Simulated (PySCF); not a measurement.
**C$_{5}$H$_{8}$FGe (SMILES FCC1=C[CH2][GeH][CH2]1) (doublet): density, localisation and related maps**

```xyz
15

F     2.3001    0.9619    0.8755
C     1.8834   -0.2737    0.4284
C     0.4819   -0.1930   -0.0951
C    -0.5487   -0.8582    0.4793
C    -1.8970   -0.5892    0.0047
Ge   -1.5870    1.4769   -0.2562
C     0.1695    0.7712   -1.1478
H     2.5881   -0.5646   -0.3614
H     1.9625   -0.9618    1.2763
H    -0.3927   -1.4826    1.3486
H    -2.0873   -0.9308   -1.0122
H    -2.6800   -0.9391    0.6688
H    -0.9995    1.8079    1.1926
H     0.9758    1.4691   -1.3477
H    -0.1733    0.3139   -2.0758
```

Geometry: GFN2-xTB.

Theory: UKS B3LYP, def2-TZVP-core on Ge, pcH-1 on C F H, non-relativistic, mean-field spin-orbit, GIAO (PySCF).

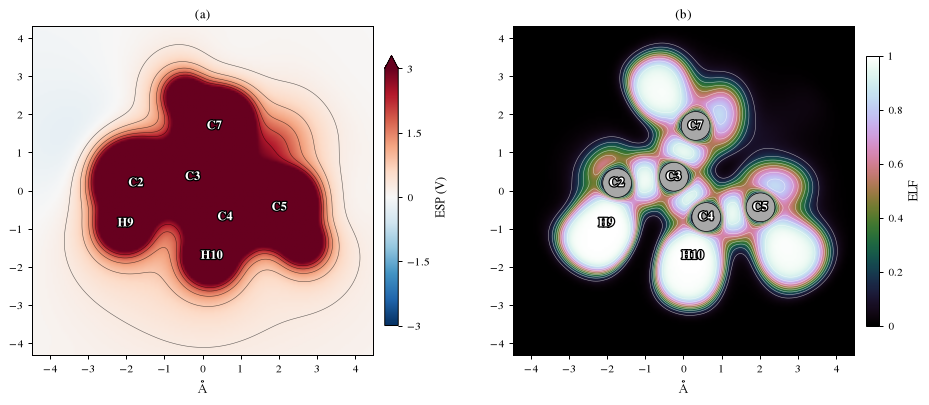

Figure 1. (a) molecular electrostatic potential; (b) electron localisation function on the plane of atoms C2, C3 and C4. Grey discs cover the atomic cores in the ELF map.

**What does the map show?**

Atoms in the plane: C and H.
C–C (1.35 Å): the ELF peaks at about 0.95 between the atoms; a covalent bond.
C–H (1.08 Å): the ELF climbs to about 1 towards the hydrogen, as it does in any bond to H (an ordinary covalent bond to hydrogen).
C–C (1.45 Å): the ELF peaks at about 0.95 between the atoms, as expected for a covalent bond.
C–C (1.50 Å): the ELF peaks at about 0.95 between the atoms, as expected for localised, covalent bonding.
The potential has no marked negative region in this plane.

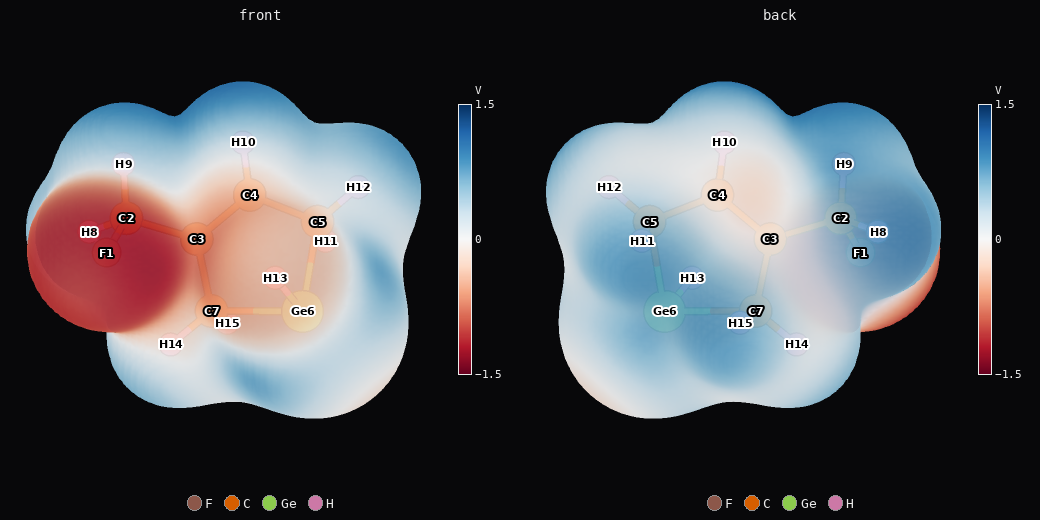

Figure 2. The electrostatic potential painted on the density surface at 0.002 e/bohr³, seen from the front and from behind; red is negative and blue positive.

**Which sites attract a positive test charge, and which a negative one?**

A positive charge is drawn to the negative regions and a negative charge to the positive ones. The most negative region (about −1.2 V) lies over F1, the most positive (about +1.0 V) over H9 and H10.

The PySCF run behind this (15 atoms in its input) took 3.3 min of wall time on one thread of Arm Neoverse V1, with a peak memory of 1.4 GiB. The host was shared, so the time is rough.
